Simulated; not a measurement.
## SiH2SO: a changed input and its effect

System: SiH2SO, SMILES O1[SiH2]S1.
Method of the first run: RHF-CCSD(T), frozen core/def2-TZVPP.

The geometry: displaced from a GFN2-xTB structure. Text and figures count atoms from 1; the logs count them from 0 in places.

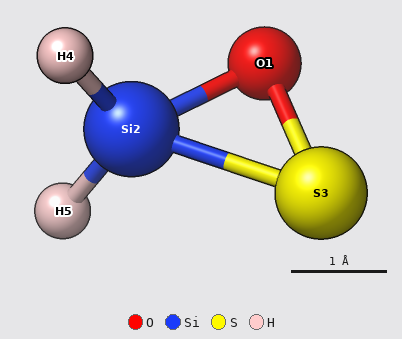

The structure as given in the input (ball-and-stick view, seen at a tilt; atoms are numbered from 1 in the order of the input). Bond lengths as drawn: H–Si 1.42 to 1.50 Å, O–S 1.83 Å, O–Si 1.66 Å and S–Si 2.17 Å.

**Input file, the first run**
```yaml
crystal:
  periodic: [false, false, false]
  atoms:
    - {symbol: O, position_ang: [-0.047700, -0.283800, 1.298300]}
    - {symbol: Si, position_ang: [-0.205000, 0.219200, -0.277100]}
    - {symbol: S, position_ang: [1.318700, -1.147500, 0.432500]}
    - {symbol: H, position_ang: [-1.314600, -0.335700, -0.973300]}
    - {symbol: H, position_ang: [0.273400, 1.616600, -0.544600]}
basis:
  gaussian: {orbitals: def2-TZVPP}
correlation: {method: ccsd_t}
output: {forces: true}
```

Hardware: 4 CPU threads, shared host.

**Output (the first run)**
```
Functional definition: HF
  exchange = exact_x
  correlation = 0
840 factors; integrals over basis functions are off by at most 9.6e-4 eV
mean field evaluation 1: about -20746.5268 eV, gradient 3.3e1 eV
mean field evaluation 2: about -20746.8188 eV, gradient 3.3e1 eV
mean field evaluation 4: about -20749.1987 eV, gradient 3.5e0 eV
mean field evaluation 8: about -20749.2521 eV, gradient 2.8e-1 eV
mean field evaluation 16: about -20749.2526 eV, gradient 2.1e-6 eV
mean field evaluation 32: about -20741.7911 eV, gradient 4.1e-1 eV
mean field -20749.25263287 eV, -762.5209699094 hartree, gradient 2.0e-6 eV, S^2 0.000000; 0 other end points of the search recorded, 0 dependent functions left out
11 core orbitals not correlated: weight in the atoms' cores, before any rotation towards them, 1.000 or more for the frozen orbitals, at most 0.000 for the correlated occupied ones
reference -20749.25263287 eV, -762.5209699094 hartree; 9, 9 occupied and 123, 123 virtual orbitals, 840 factors
second order -14.37411133 eV of doubles, -0.00000000 eV of singles
cycle   1  -14.47411725 eV  change   -1.0e-1 eV  update   1.1e-1
cycle   2  -14.94772718 eV  change   -4.7e-1 eV  update   3.7e-2
cycle   3  -15.07782080 eV  change   -1.3e-1 eV  update   1.9e-2
cycle   4  -15.06506216 eV  change    1.3e-2 eV  update   5.1e-3
cycle   5  -15.06460101 eV  change    4.6e-4 eV  update   2.6e-3
cycle   6  -15.06539372 eV  change   -7.9e-4 eV  update   8.8e-4
cycle   7  -15.06493493 eV  change    4.6e-4 eV  update   3.9e-4
cycle   8  -15.06499607 eV  change   -6.1e-5 eV  update   1.4e-4
cycle   9  -15.06503783 eV  change   -4.2e-5 eV  update   6.7e-5
cycle  10  -15.06498761 eV  change    5.0e-5 eV  update   3.1e-5
cycle  11  -15.06500313 eV  change   -1.6e-5 eV  update   1.3e-5
cycle  12  -15.06500247 eV  change    6.6e-7 eV  update   5.5e-6
cycle  13  -15.06500900 eV  change   -6.5e-6 eV  update   2.1e-6
perturbative correction -0.71908973 eV, -0.0264260602 hartree
the calculation of the forces begins
Total energy: -20765.03673160 eV, -763.1010248387 hartree
Atom 0 at    -0.047700    -0.283800     1.298300 Å, force     0.014267     0.023157    -0.035110 eV/Å
Atom 1 at    -0.205000     0.219200    -0.277100 Å, force     2.181185    -0.228780     1.221754 eV/Å
Atom 2 at     1.318700    -1.147500     0.432500 Å, force    -0.975148     0.812927    -0.438098 eV/Å
Atom 3 at    -1.314600    -0.335700    -0.973300 Å, force    -0.767686    -0.105350    -0.640559 eV/Å
Atom 4 at     0.273400     1.616600    -0.544600 Å, force    -0.452617    -0.501954    -0.107988 eV/Å
Dipole moment:    -0.238693     0.288125    -0.499321 e Å
```

For the second run the input was changed thus:
```diff
-correlation: {method: ccsd_t}
+hamiltonian: {xc: {name: r2SCAN0}, dispersion: d4}
```

What does this change do to the results?

The total energies belong to different models, so their difference says nothing on which is more stable or more accurate. The largest force goes from 2.510 to 2.982 eV/Å. The dipole moment goes from 3.00 to 3.09 D.

**Output (the second run)**
```
Functional definition: r2SCAN0
  parameter a = 0.25
  parameter k0 = 0.174
  parameter k1 = 0.065
  parameter a1 = 4.9479
  exchange = (1 - a)*r2scan_x(k0 = k0, k1 = k1, a1 = a1) + a*exact_x
  correlation = r2scan_c
875 factors; their error is unknown
mean field evaluation 1: about -20786.6315 eV, gradient 4.6e1 eV
mean field evaluation 2: about -20771.3388 eV, gradient 9.7e1 eV
mean field evaluation 4: about -20790.3327 eV, gradient 3.7e0 eV
mean field evaluation 8: about -20790.3919 eV, gradient 1.7e-1 eV
mean field evaluation 16: about -20790.3919 eV, gradient 1.4e-5 eV
mean field -20790.39192784 eV, -764.0328111144 hartree, gradient 1.4e-5 eV, S^2 0.000000; 0 other end points of the search recorded, 0 dependent functions left out
the calculation of the forces begins
reference -20790.39193557 eV, -764.0328113985 hartree; 20, 20 occupied and 123, 123 virtual orbitals, 875 factors
Total energy: -20790.41814211 eV, -764.0337744711 hartree
Atom 0 at    -0.047700    -0.283800     1.298300 Å, force     0.438536    -0.131412    -0.775930 eV/Å
Atom 1 at    -0.205000     0.219200    -0.277100 Å, force     2.404263    -0.505052     1.690447 eV/Å
Atom 2 at     1.318700    -1.147500     0.432500 Å, force    -1.652378     1.292737    -0.233590 eV/Å
Atom 3 at    -1.314600    -0.335700    -0.973300 Å, force    -0.746214    -0.123395    -0.604794 eV/Å
Atom 4 at     0.273400     1.616600    -0.544600 Å, force    -0.444207    -0.532878    -0.076133 eV/Å
Dipole moment:    -0.253604     0.302340    -0.509058 e Å
```

**The two runs side by side**

| quantity | the first run | the second run |
| --- | --- | --- |
| outcome | converged | converged |
| total energy (hartree) | −763.101025 | −764.033774 |
| dipole moment (D) | 3.00 | 3.09 |
| largest force (eV/Å) | 2.510 | 2.982 |
| basis functions | 143 | 143 |
| wall time (shared host) | 27 s | 1.5 s |
